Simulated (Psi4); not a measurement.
# doublet [H2SO4]+ at 5 levels

We compute a comparison of 5 runs (U-r2SCAN/def2-SVP, UBLYP/def2-SVP, UM06-2X/def2-SVP, UM06-L/def2-SVP, UPBE0/def2-SVP) of doublet [H2SO4]+. 

The calculation is run with Psi4 1.11.

7 further runs of the same task are left out: 5 that didn't finish, 2 set aside as unsound or not needed.

**1. Starting point**

[H2SO4]+: 7 atoms, total charge +1, spin state doublet. SMILES of the parent species: `O=S(=O)(O)O`. Geometry: relaxed at PBE0-D4/def2-TZVP. This is one conformer, not always the lowest. That shape belongs to the parent species and isn't relaxed for this state.

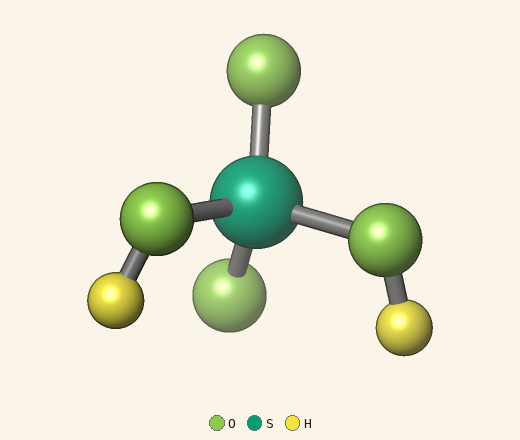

The structure, seen from a chosen angle (oxygen green, sulfur teal, hydrogen yellow).

**2. A single-point energy at U-r2SCAN/def2-SVP (run 1)**

h2o4s.xyz reads:

```xyz
7
H2O4S
O      0.378560    -1.582120     0.852810
S     -0.025180    -0.469810     0.088090
O     -0.941220    -0.546190    -1.001730
O     -0.574200     0.600630     1.111480
O      1.296500     0.218440    -0.436390
H     -1.246070     1.137720     0.671090
H      1.111610     0.641340    -1.285360
```

job.py reads:

```python
import psi4

psi4.set_memory('2200 MB')
psi4.set_num_threads(1)
psi4.core.set_output_file('output.dat', False)

with open('h2o4s.xyz') as f:
    atoms = ''.join(f.readlines()[2:])
m = psi4.geometry('1 2\n' + atoms + 'symmetry c1\nno_reorient\nno_com')

psi4.set_options({
    'basis': 'def2-SVP',
    'reference': 'uks',
    'puream': True,
    'e_convergence': 1e-09,
    'd_convergence': 1e-08,
    'scf_type': 'pk',
    'dft_radial_points': 99,
    'dft_spherical_points': 590,
    'maxiter': 100,
})

e_tot, wfn = psi4.energy("r2scan", molecule=m, return_wfn=True)
psi4.oeprop(wfn, "LOWDIN_CHARGES", "QUADRUPOLE", "MULLIKEN_CHARGES", title="R2SCAN")
print(f'r2scan energy: {e_tot:.10f} Eh')
for k, v in sorted(psi4.core.scalar_variables().items()):
    print(f'{k:45s} {v:18.10f}')
```

Launch:

```bash
$ python job.py
```

output.dat:

```text
[...]
  Running in c1 symmetry.
[...]
  Nuclear repulsion =  290.883803720811159
[...]
  Multiplicity = 2
[...]
  Nalpha       = 25
  Nbeta        = 24
[...]
    Number of basis functions: 84
[...]
   @UKS iter   1:  -698.94186032668574    1.17323e+00   1.06412e-02 DIIS/ADIIS
[...]
   @UKS iter  23:  -699.25415478234459    5.68434e-13   2.29725e-09 DIIS
[...]
   @S^2 Observed:                7.575224820E-01
[...]
  @UKS Final Energy:  -699.25415478234459
   => Energetics <=
    Nuclear Repulsion Energy =            290.8838037208111587
    One-Electron Energy =               -1526.7500301469185615
    Two-Electron Energy =                 597.0074499135967017
    DFT Exchange-Correlation Energy =     -60.3953782698337704
    Empirical Dispersion Energy =           0.0000000000000000
    VV10 Nonlocal Energy =                  0.0000000000000000
    Total Energy =                       -699.2541547823445853
[...]
 Multipole Moments:
 ------------------------------------------------------------------------------------
     Multipole            Electronic (a.u.)      Nuclear  (a.u.)        Total (a.u.)
 ------------------------------------------------------------------------------------
 L = 1.  Multiply by 2.5417464519 to convert [e a0] to [Debye]
 Dipole X            :         -1.6280607            1.3979816           -0.2300791
 Dipole Y            :         31.3119385          -30.6358998            0.6760387
 Dipole Z            :         -9.9734519            9.4571911           -0.5162609
 Magnitude           :                                                    0.8811867
 L = 2.  Multiply by 1.3450342976 to convert [e a0^2] to [Debye ang]
 Quadrupole XX       :       -117.8342480           96.8368398          -20.9974081
 Quadrupole XY       :          4.6770867           -6.0265833           -1.3494966
[...]
```

On the terminal:

```text
r2scan energy: -699.2541547823 Eh
CURRENT ENERGY                                   -699.2541547823
CURRENT REFERENCE ENERGY                         -699.2541547823
DD SOLVATION ENERGY                                 0.0000000000
DFT FUNCTIONAL TOTAL ENERGY                      -699.2541547823
DFT TOTAL ENERGY                                 -699.2541547823
DFT VV10 ENERGY                                     0.0000000000
DFT XC ENERGY                                     -60.3953782698
GRID ELECTRONS ALPHA                               24.9999998686
GRID ELECTRONS BETA                                23.9999998728
GRID ELECTRONS TOTAL                               48.9999997413
NUCLEAR REPULSION ENERGY                          290.8838037208
ONE-ELECTRON ENERGY                             -1526.7500301469
PCM POLARIZATION ENERGY                             0.0000000000
PE ENERGY                                           0.0000000000
SCF ITERATION ENERGY                             -699.2541547823
SCF ITERATIONS                                     23.0000000000
SCF TOTAL ENERGY                                 -699.2541547823
TWO-ELECTRON ENERGY                               597.0074499136
XC GRID RADIAL POINTS                              99.0000000000
XC GRID SPHERICAL POINTS                          590.0000000000
XC GRID TOTAL POINTS                           385035.0000000000
```

It took 1.7 min on 1 thread of AMD EPYC 7R43 (Zen 3), shared host; peak memory 1.3 GiB.

**3. Energy and forces at UBLYP/def2-SVP (run 2)**

h2o4s.xyz is that of step 2.

run_ase.py reads:

```python
import numpy as np
from ase.calculators.psi4 import Psi4
from ase.io import read

a = read('h2o4s.xyz')
calc = Psi4(atoms=a, method='blyp', basis='def2-SVP', memory='2200MB', num_threads=1, charge=1, multiplicity=2, label='h2o4s', reference='uks')
calc.psi4.set_options({'puream': True, 'e_convergence': 1e-09, 'd_convergence': 1e-08, 'scf_type': 'pk', 'dft_radial_points': 99, 'dft_spherical_points': 590, 'maxiter': 100})
a.calc = calc

forces = a.get_forces()
print(f'energy: {a.get_potential_energy():.6f} eV')
print('forces / eV A^-1')
print(np.round(forces, 5))
```

Launch:

```bash
$ python run_ase.py
```

h2o4s.dat:

```text
[...]
  Running in c1 symmetry.
[...]
  Nuclear repulsion =  290.883803720811159
[...]
  Multiplicity = 2
[...]
  Nalpha       = 25
  Nbeta        = 24
[...]
    Number of basis functions: 84
[...]
   @UKS iter   1:  -698.97514813017074    1.29448e+00   1.23578e-02 DIIS/ADIIS
[...]
   @UKS iter  26:  -699.38584990906816   -1.92131e-11   5.66663e-09 DIIS
[...]
   @S^2 Observed:                7.530085907E-01
[...]
  @UKS Final Energy:  -699.38584990906816
   => Energetics <=
    Nuclear Repulsion Energy =            290.8838037208111587
    One-Electron Energy =               -1527.0506835458327259
    Two-Electron Energy =                 597.3227076486433589
    DFT Exchange-Correlation Energy =     -60.5416777326898483
    Empirical Dispersion Energy =           0.0000000000000000
    VV10 Nonlocal Energy =                  0.0000000000000000
    Total Energy =                       -699.3858499090681562
[...]
  -Total Gradient:
     Atom            X                  Y                   Z
    ------   -----------------  -----------------  -----------------
       1       -0.028309590355     0.079848887819    -0.045859467794
       2       -0.015122490298    -0.053916555714    -0.000188206514
       3        0.057519970877     0.014041167256     0.057527627564
       4       -0.002160901800     0.000448512867    -0.027141406781
       5       -0.025293965529    -0.007055748339    -0.020560293216
       6        0.018184946912    -0.025173139651     0.005786377251
       7       -0.004838277910    -0.008175205796     0.030371936813
[...]
```

On the terminal:

```text
energy: -19031.258342 eV
forces / eV A^-1
[[ 1.45574 -4.10599  2.35819]
 [ 0.77763  2.7725   0.00968]
 [-2.9578  -0.72203 -2.95819]
 [ 0.11112 -0.02306  1.39567]
 [ 1.30067  0.36282  1.05725]
 [-0.93511  1.29445 -0.29755]
 [ 0.24879  0.42039 -1.56179]]
```

Run time: 71 s. Hardware: 1 thread of AMD EPYC 7R43 (Zen 3), shared host; peak memory 1.1 GiB.

Runs 3 to 4 aren't shown in full; the table further down has their settings and results.

**4. The energy at UPBE0/def2-SVP (run 5)**

h2o4s.json reads:

```json
{
  "schema_name": "qcschema_input",
  "schema_version": 1,
  "molecule": {
    "schema_name": "qcschema_molecule",
    "schema_version": 2,
    "symbols": ["O", "S", "O", "O", "O", "H", "H"],
    "geometry": [0.71537472, -2.9897735, 1.61157734, -0.0475833, -0.88781223, 0.16646597, -1.77864802, -1.03214951, -1.89299535, -1.08508074, 1.1350262, 2.10039279, 2.45002992, 0.41279177, -0.82465758, -2.35473103, 2.14997921, 1.2681763, 2.10063846, 1.21195695, -2.42897837],
    "molecular_charge": 1,
    "molecular_multiplicity": 2,
    "fix_symmetry": "c1",
    "fix_com": true,
    "fix_orientation": true
  },
  "driver": "energy",
  "model": {
    "method": "pbe0",
    "basis": "def2-SVP"
  },
  "keywords": {
    "reference": "uks",
    "puream": true,
    "e_convergence": 1e-09,
    "d_convergence": 1e-08,
    "scf_type": "pk",
    "dft_radial_points": 99,
    "dft_spherical_points": 590,
    "maxiter": 100
  }
}
```

Launch:

```bash
$ psi4 --qcschema h2o4s.json -n 1 --memory 2200MB
```

stdout:

```text
[...]
  Running in c1 symmetry.
[...]
  Nuclear repulsion =  290.883803957897442
[...]
  Multiplicity = 2
[...]
  Nalpha       = 25
  Nbeta        = 24
[...]
    Number of basis functions: 84
[...]
   @UKS iter   1:  -698.66640922208785    1.15709e+00   1.01366e-02 ADIIS/DIIS
[...]
   @UKS iter  39:  -698.96115846366956   -1.93268e-12   8.02790e-09 DIIS
[...]
   @S^2 Observed:                7.658708821E-01
[...]
  @UKS Final Energy:  -698.96115846366956
   => Energetics <=
    Nuclear Repulsion Energy =            290.8838039578974417
    One-Electron Energy =               -1526.5651620979151630
    Two-Electron Energy =                 582.2436147025572382
    DFT Exchange-Correlation Energy =     -45.5234150262091646
    Empirical Dispersion Energy =           0.0000000000000000
    VV10 Nonlocal Energy =                  0.0000000000000000
    Total Energy =                       -698.9611584636695625
[...]
 Multipole Moments:
 ------------------------------------------------------------------------------------
     Multipole            Electronic (a.u.)      Nuclear  (a.u.)        Total (a.u.)
 ------------------------------------------------------------------------------------
 L = 1.  Multiply by 2.5417464519 to convert [e a0] to [Debye]
 Dipole X            :         -1.8142451            1.3979817           -0.4162634
 Dipole Y            :         31.0305615          -30.6358998            0.3946616
 Dipole Z            :        -10.0739276            9.4571910           -0.6167366
 Magnitude           :                                                    0.8422571
[...]
```

The result, in JSON:

```text
{
 "driver": "energy",
 "model": {
  "method": "pbe0",
  "basis": "def2-SVP"
 },
 "success": true,
 "return_result": -698.9611584636696,
 "properties": {
  "calcinfo_nbasis": 84,
  "calcinfo_nmo": 84,
  "calcinfo_nalpha": 25,
  "calcinfo_nbeta": 24,
  "calcinfo_natom": 7,
  "nuclear_repulsion_energy": 290.88380395789744,
  "return_energy": -698.9611584636696,
  "scf_one_electron_energy": -1526.5651620979152,
  "scf_two_electron_energy": 582.2436147025572,
  "scf_xc_energy": -45.523415026209165,
  "scf_dipole_moment": [-0.4162634360944011, 0.39466162523223147, -0.6167365960318758],
  "scf_total_energy": -698.9611584636696,
  "scf_iterations": 39
 }
}
```

Wall time 55 s (1 thread of AMD EPYC 7R43 (Zen 3), shared host); peak memory 1.1 GiB.

**5. The series**

| run | level | task | energy (Eh) | HOMO energy (eV) | LUMO energy (eV) | ⟨S²⟩ | wall time |
| --- | --- | --- | --- | --- | --- | --- | --- |
| 1 | U-r2SCAN/def2-SVP | energy | -699.254155 | -15.71 | -15.41 | 0.758 | 1.7 min |
| 2 | UBLYP/def2-SVP | gradient | -699.385850 | -15.09 | -14.99 | 0.753 | 71 s |
| 3 | UM06-2X/def2-SVP | energy | -699.248228 | -18.18 | -14.15 | 0.764 | 2.4 min |
| 4 | UM06-L/def2-SVP | gradient | -699.385429 | -15.78 | -15.50 | 0.756 | 93 s |
| 5 | UPBE0/def2-SVP | energy | -698.961158 | -16.90 | -14.71 | 0.766 | 55 s |

**6. Outcome**

```
                                 quantity          value
                      run 5: total energy  -698.96116 Eh
run 5: HOMO energy (highest over α and β)      -16.90 eV
 run 5: LUMO energy (lowest over α and β)      -14.71 eV
                              run 5: ⟨S²⟩          0.766
```

Totals of different functionals can't be ranked against each other. All runs together took 7.7 min, the longest 2.4 min.
